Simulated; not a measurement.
# Sn3O: phonon calculation

Sn3O (P6₃22, 8 atoms in the cell), computed with DFT PBE, scalar-relativistic, plane waves, PAW, no spin polarisation.

It belongs to a series of runs on one base structure; here: phonons at volume × 1.02.

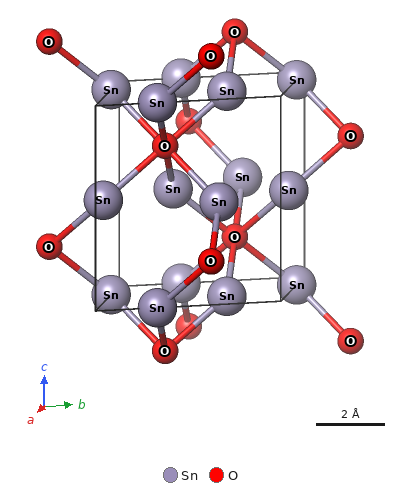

The structure as given in the input (ball-and-stick view of the cell of the calculation, seen at an oblique angle; bonded neighbours outside the cell are drawn too). An atom can appear more than once, as a periodic image. Near neighbours in the periodic cell (some may lie outside the picture): Sn has 2 O at 2.50 Å; O has 6 Sn at 2.50 Å.

### Key numbers

| quantity | value |
| --- | --- |
| outcome | converged |
| space group (tolerance 0.01 Å) | P6₃22 (182) |
| electrons treated | 96 |
| free energy | −37277.1338 eV |
| Fermi energy | 9.934 eV |
| gap on the k-point mesh | none (metallic) |
| hardware | 2 threads of Arm Neoverse V2, 24 GiB of memory available, shared host |
| wall time | 7.7 min (CPU time 15 min) |
| peak memory | 3.9 GiB |

### Notes

Results for this metal are sensitive to the k-point mesh.

### Input
```yaml
crystal:
  lattice:
    - [5.9510379655, 0.0, 0.0]
    - [-2.9755189827, 5.153750057, 0.0]
    - [0.0, 0.0, 6.0893600174]
  atoms:
    - { symbol: Sn, position: [0.3341420389, 0.0, 0.0] }
    - { symbol: Sn, position: [0.3341420389, 0.3341420389, 0.5] }
    - { symbol: Sn, position: [0.0, 0.3341420389, 0.0] }
    - { symbol: Sn, position: [0.6658579611, 0.0, 0.5] }
    - { symbol: Sn, position: [0.6658579611, 0.6658579611, 0.0] }
    - { symbol: Sn, position: [0.0, 0.6658579611, 0.5] }
    - { symbol: O, position: [0.3333333333, 0.6666666667, 0.25] }
    - { symbol: O, position: [0.6666666667, 0.3333333333, 0.75] }
basis:
  ecutwfc: 420
kpoints:
  mp_grid: { grid: [6, 6, 6] }
hamiltonian:
  xc: pbe
scf:
  occupations: { method: fermi_dirac, width: 0.15 }
output:
  eigenvalues: true
phonons:
  method: dfpt
  eigenvectors: true
```

Command:
```bash
dft run input.yaml --threads 2 --pin off --max-ram 7168MiB --backend cpu --events-out ev --progress --plain --runs-dir out
```

### The program's output
```
band count auto-derived: 59 (N_el = 96.0; filled up to band 48; 58 by the electrons, moments and atoms)
Engine: dft, aarch64-unknown-linux-gnu
Pseudopotentials: kind: paw
Pseudopotential: Sn, paw, valence charge 14, recommended cutoff 420 eV (normal), Sn.paw
Pseudopotential: O, paw, valence charge 6, recommended cutoff 420 eV (normal), O.paw
Functional definition: PBE
  parameter kappa = 0.804
  parameter beta = 0.06672455060314922
  exchange = pbe_x(kappa = kappa, mu = beta*pi^2/3)
  correlation = pbe_c(beta = beta)
Crystal: 8 atoms, lattice volume = 186.762 Å³
Basis set: ecut = 420 eV, 3645 PW (Γ), exchange–correlation on 80×80×96 points (8 copies of the dense FFT grid, shifted against one another)
Bands: 59, of which v1, the nominal top of the filled ones, is band 48 counted from 1 (47 counted from 0)
Symmetry: 12 space group operations
k-points: 112 of 216 (irreducible under 1 space group operation, time reversal used)
Non-local potential: Sn, projectors of the file, l = 0: 2, l = 1: 2, l = 2: 2, l = 3: 2
Non-local potential: O, projectors of the file, l = 0: 2, l = 1: 2, l = 2: 1
PAW form: soft (Blöchl's): semilocal exchange-correlation on the pseudo side does not see the compensation charge
PAW one-centre angular grid: Sn, 590 points (default); XC on 64 Gauss nodes
PAW one-centre angular grid: O, 110 points (default); XC on 64 Gauss nodes
Initial density: superposition of atomic densities (neutral atoms: chi_scale 0, normalization atom), corrected by the library's trained network
Initial wavefunctions: pseudopotential atomic-orbital guess
Functional: x = pbe(κ = 0.804, μ = 0.2195149727645171), c = pbe(β = 0.06672455060314922)
SCF iter   1: F=—  HF=-37277.145128 eV  |F-HF|=—  |Δ(HF+E_count)|=         —  Δρ=3.40e-3  dr2=3.96e-2  ethr=1.77e-3  ⟨swp⟩=7.4  Hψ=26282  notcnv=0
preconditioner: auto → Kerker (q_TF=auto, 2.442 Å⁻¹)  [metal: Δε(μ)=0.033 eV  Ē_g=18.261 eV  σ=0.150 eV  W_gap=0.05  n_scr=58 (ndim 8)  ℏωp=26.6 eV  f_vac=0.000  D(μ)=4.39/eV (n_scr^D=20)]
SCF iter   2: F=—  HF=-37277.136630 eV  |F-HF|=—  |Δ(HF+E_count)|=   8.50e-3  Δρ=1.71e-3  dr2=1.35e-2  ethr=4.13e-5  ⟨swp⟩=1.1  Hψ=7632  notcnv=0
SCF iter   3: F=—  HF=-37277.134181 eV  |F-HF|=—  |Δ(HF+E_count)|=   2.45e-3  Δρ=5.50e-4  dr2=1.14e-3  ethr=1.40e-5  ⟨swp⟩=2.2  Hψ=7876  notcnv=0
SCF iter   4: F=—  HF=-37277.133790 eV  |F-HF|=—  |Δ(HF+E_count)|=   3.92e-4  Δρ=1.85e-4  dr2=1.39e-4  ethr=1.19e-6  ⟨swp⟩=3.0  Hψ=12679  notcnv=0
SCF iter   5: F=—  HF=-37277.133765 eV  |F-HF|=—  |Δ(HF+E_count)|=   2.49e-5  Δρ=7.25e-5  dr2=8.80e-6  ethr=1.45e-7  ⟨swp⟩=2.0  Hψ=8227  notcnv=0
SCF iter   6: F=—  HF=-37277.133768 eV  |F-HF|=—  |Δ(HF+E_count)|=   3.35e-6  Δρ=1.33e-5  dr2=4.18e-7  ethr=9.16e-9  ⟨swp⟩=2.6  Hψ=12057  notcnv=0
SCF iter   7: F=—  HF=-37277.133785 eV  |F-HF|=—  |Δ(HF+E_count)|=   1.67e-5  Δρ=4.29e-6  dr2=4.65e-8  ethr=4.35e-10  ⟨swp⟩=2.3  Hψ=9583  notcnv=0
SCF iter   8: F=—  HF=-37277.133785 eV  |F-HF|=—  |Δ(HF+E_count)|=   3.17e-9  Δρ=8.95e-7  dr2=1.57e-9  ethr=4.84e-11  ⟨swp⟩=2.2  Hψ=11948  notcnv=0
SCF iter   9: F=—  HF=-37277.133785 eV  |F-HF|=—  |Δ(HF+E_count)|=  4.95e-10  Δρ=2.53e-7  dr2=1.04e-10  ethr=1.64e-12  ⟨swp⟩=2.0  Hψ=12261  notcnv=0
SCF iter  10: F=—  HF=-37277.133785 eV  |F-HF|=—  |Δ(HF+E_count)|=  7.28e-12  Δρ=8.53e-8  dr2=1.31e-11  ethr=1.00e-12  ⟨swp⟩=6.3  Hψ=30682  notcnv=0
SCF iter  11: F=-37277.133785 eV  HF=-37277.133785 eV  |F-HF|=1.46e-11  |Δ(HF+E_count)|=  7.28e-12  Δρ=1.74e-8  dr2=6.48e-13  ethr=1.00e-12  ⟨swp⟩=5.9  Hψ=26085  notcnv=0
SCF 1 converged in 11 iterations: F = -37277.133785 eV  dr2 = 6.48e-13
  greatest PAW one-centre occupation: 0.992 electrons in one spin orbital (limit 2), on the Sn atom at site 3 (counted from 0), in its partial waves of l = 2
```

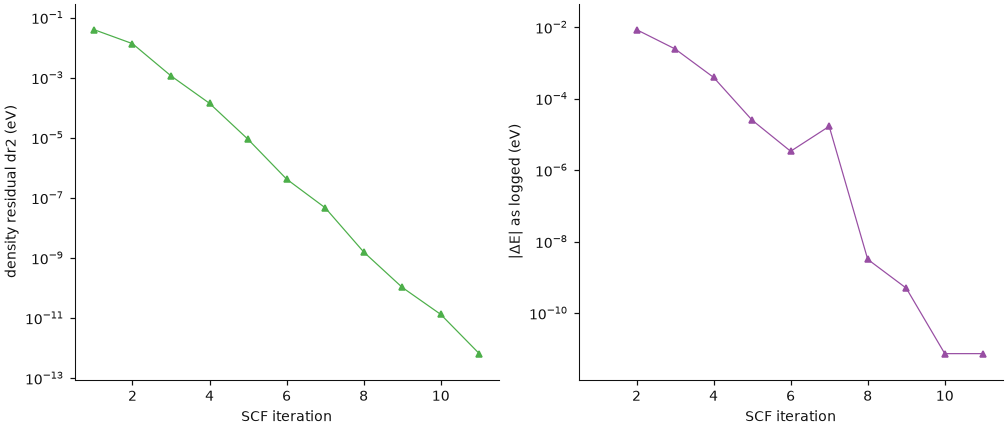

Convergence of the self-consistent field: density residual dr2 and size of the energy change against the SCF iteration. The residual falls at every step.

```
DFPT response loops at Γ: preconditioner auto → Kerker (q_TF=auto, 2.442 Å⁻¹) (partly filled bands, converged f_vac=0.000); β = 1.00, the filter's whole step (`scf.mixing.beta` (0.50) is not read by the response loops under this deck's `scf.mixing.preconditioner`; to damp them name `kerker` or `kerker_dos`, under which they read `scf.mixing.beta`, and type it under 1.00, their step now; both keys bind the ground state too); Broyden in place of MSR1
SCF converged after 11 iterations
Free energy (F): -37277.133785 eV
Harris-Foulkes:  -37277.133785 eV  (|F-HF|=1.46e-11)
Internal energy: -37276.814746 eV  (E = F + TS)
E sigma→0 (E₀):  -37276.974266 eV
Entropy (-TS):   -0.319039 eV (-39.880 meV/atom)
Fermi energy:    9.933661 eV
--- Per-component energies (eV) ---
  E_band       = -554.147147
  E_kinetic    = 1457.082975
  E_local      = -5933.408615  (includes V_loc(G=0)·N_el)
  E_nonlocal   = -100.852891
  E_hartree    = 3482.685205
  E_xc         = -2443.507305
  E_vxc        = -763.589609  (∫ρ·V_xc dr)
  E_paw        = -25118.665476  (= ΣΔE_a)
  E_vpaw       = -2178.754005  (= ΣTr[D̂ρ^β])
  E_aug_tail   = 0.004626  (compensation charges beyond the density's cutoff)
  E_ewald      = -8620.153265
  E_smearing   = -0.319039  (= −TS)
  E_closure    = 0.000000  (closes the sum)
  Σ components = -37277.133785   (vs F -37277.133785, Δ=0.00e0)
--- Band table (eV; the first three rows and the last of 112) ---
  k-point 0: bands = ["-11.8148", "-11.7644", "-11.7012", "-11.6939", "-11.6939", "-11.6886", "-11.6830", "-11.6830", "-11.6546", "-11.6546", "-11.6458", "-11.6458", "-11.6401", "-11.6401", "-11.6373", "-11.6333", "-11.6326", "-11.6326", "-11.6322", "-11.6172", "-11.6130", "-11.6130", "-11.6106", "-11.6106", "-11.5947", "-11.5947", "-11.5882", "-11.5855", "-11.5703", "-11.5703", "-8.3325", "-8.2292", "0.6718", "1.7043", "3.1464", "3.1464", "3.7973", "3.7973", "5.0387", "6.1745", "6.4160", "6.4160", "7.1540", "7.6184", "7.6184", "7.8703", "9.0299", "9.0299", "9.5365", "9.5365", "9.9025", "11.5319", "12.0820", "12.0820", "12.5557", "12.8812", "12.8812", "15.5534", "15.5534"]
  k-point 1: bands = ["-11.8063", "-11.7606", "-11.7001", "-11.6990", "-11.6938", "-11.6896", "-11.6896", "-11.6840", "-11.6575", "-11.6574", "-11.6515", "-11.6443", "-11.6420", "-11.6414", "-11.6413", "-11.6370", "-11.6322", "-11.6282", "-11.6271", "-11.6159", "-11.6150", "-11.6096", "-11.6044", "-11.6022", "-11.5964", "-11.5919", "-11.5899", "-11.5896", "-11.5725", "-11.5703", "-8.3242", "-8.2346", "0.7062", "1.5730", "3.1248", "3.3255", "3.6369", "4.0666", "5.0879", "5.6539", "6.2621", "6.7134", "6.9366", "7.1616", "8.0602", "8.2237", "8.6795", "8.7698", "9.6128", "10.2998", "10.3364", "11.1436", "11.9417", "12.3509", "12.3743", "13.0397", "13.1572", "15.6645", "15.6705"]
  k-point 2: bands = ["-11.7846", "-11.7547", "-11.7051", "-11.6999", "-11.6971", "-11.6953", "-11.6919", "-11.6892", "-11.6635", "-11.6631", "-11.6543", "-11.6519", "-11.6508", "-11.6494", "-11.6384", "-11.6364", "-11.6290", "-11.6283", "-11.6204", "-11.6123", "-11.6077", "-11.6005", "-11.5988", "-11.5979", "-11.5971", "-11.5969", "-11.5963", "-11.5814", "-11.5776", "-11.5719", "-8.3025", "-8.2507", "0.8160", "1.2893", "3.2222", "3.5158", "3.6785", "4.4888", "4.8792", "5.2558", "5.8348", "5.9867", "7.0856", "7.7138", "7.8745", "8.5866", "8.7810", "8.9444", "10.1029", "10.2739", "10.5253", "10.6145", "11.3977", "12.9795", "13.3726", "13.4414", "13.8510", "14.1986", "15.9693"]
  k-point 111: bands = ["-11.7949", "-11.7949", "-11.7256", "-11.7256", "-11.6905", "-11.6905", "-11.6847", "-11.6847", "-11.6759", "-11.6759", "-11.6664", "-11.6664", "-11.6447", "-11.6447", "-11.6318", "-11.6318", "-11.6274", "-11.6274", "-11.6138", "-11.6138", "-11.6115", "-11.6115", "-11.5963", "-11.5963", "-11.5828", "-11.5828", "-11.5697", "-11.5697", "-11.5519", "-11.5519", "-8.2648", "-8.2648", "1.3737", "1.3737", "2.6516", "2.6516", "3.2230", "3.2230", "5.3618", "5.3618", "6.4985", "6.4985", "7.2415", "7.2415", "8.1844", "8.1844", "10.4033", "10.4033", "11.3066", "11.3066", "11.5688", "11.5688", "12.3492", "12.3492", "13.1008", "13.1008", "13.4028", "13.4028", "14.0529"]
--- Phonons (Γ-DFPT): 5 representative perturbations + reference, on 112 of 216 k-points (Σ response iterations 17) ---
  k mesh reduced under 1 symmetry operation, with k and −k counted as one. Each operation leaves every solved perturbation unchanged. A smaller set is not used because it would not reduce the number of displacements times k-points to solve
  ASR residual: 2.129e-4 → 0.000e0 eV/Å²; symmetrization residual: 1.446e-5 eV/Å²
  ASR residual per site (eV/Å²): 2.44e-5 2.41e-5 2.41e-5 2.44e-5 2.41e-5 2.41e-5 2.13e-4 2.13e-4
  Γ frequencies (cm⁻¹): -158.15 -143.30 -143.30 -58.79 -58.79 0.00 0.00 0.00 24.67 24.67 39.97 39.97 49.67 49.67 62.67 67.14 67.14 67.52 68.28 90.35 108.61 108.61 138.89 138.92
  non-analytic LO–TO correction: not included (Born effective charges unavailable; polar crystals: no LO–TO splitting at Γ)
```

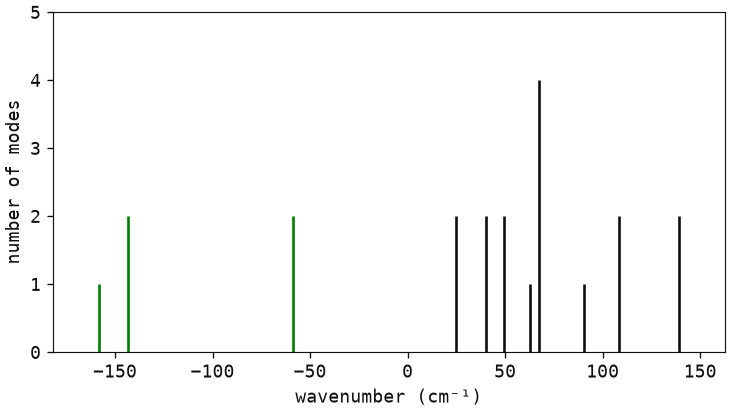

Optical phonons at the zone centre (no LO–TO term); neighbouring modes closer than 3 cm⁻¹ are counted in one stick, and imaginary ones are drawn at negative wavenumbers. 21 modes from 158i to 139 cm⁻¹, 5 imaginary beyond 8i (158i, 143i, 143i, 59i cm⁻¹): the structure is unstable at the zone centre.

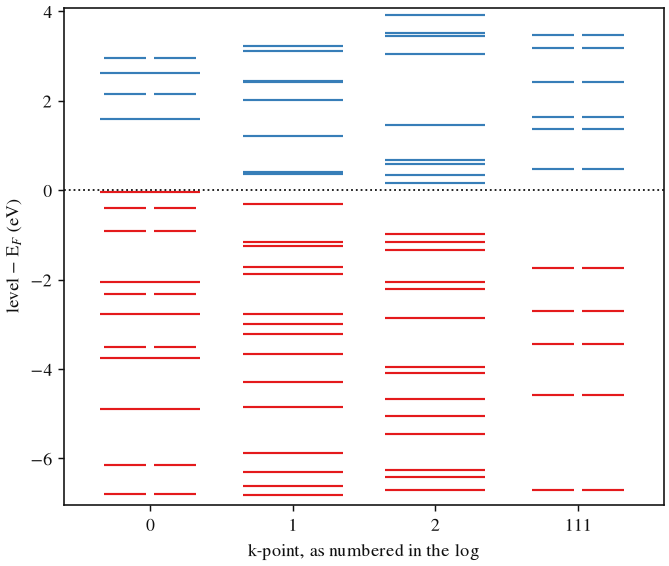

Kohn–Sham levels near the Fermi level (dotted) at the few k-points that the log prints; levels within 0.02 eV of each other stand side by side. The system is metallic on the full mesh.
